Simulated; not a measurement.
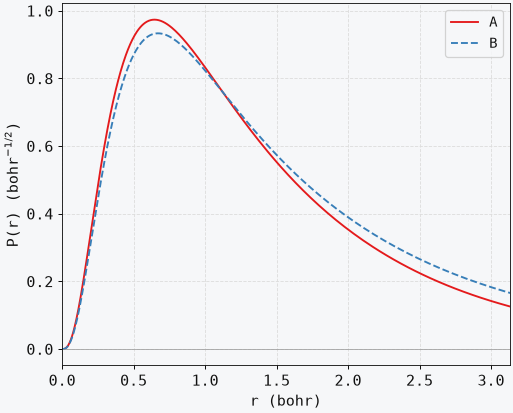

Two nuclei with the same 27 electrons, [Ar] 3d7 4s2 (high spin), were computed: Co; Z = 27.5 with 27 electrons. Theory: scalar-relativistic Kohn-Sham, BLYP, spin-polarised, spherical densities, point nucleus (computed with the in-house radial solver).

The plot shows P(r) = r R(r) of the 3d down orbital in both runs (large components where relativistic).

Which curve belongs to which run?

A is Z = 27.5 with 27 electrons (⟨r⟩ = 1.02 bohr, eigenvalue −13.7 eV); B is Co (⟨r⟩ = 1.12 bohr, eigenvalue −6.48 eV). The larger nuclear charge pulls the orbital in.

Run times: of two timed runs behind this, the shorter took 0.27 s of wall time and the longer 0.28 s, on one thread (processor not recorded).
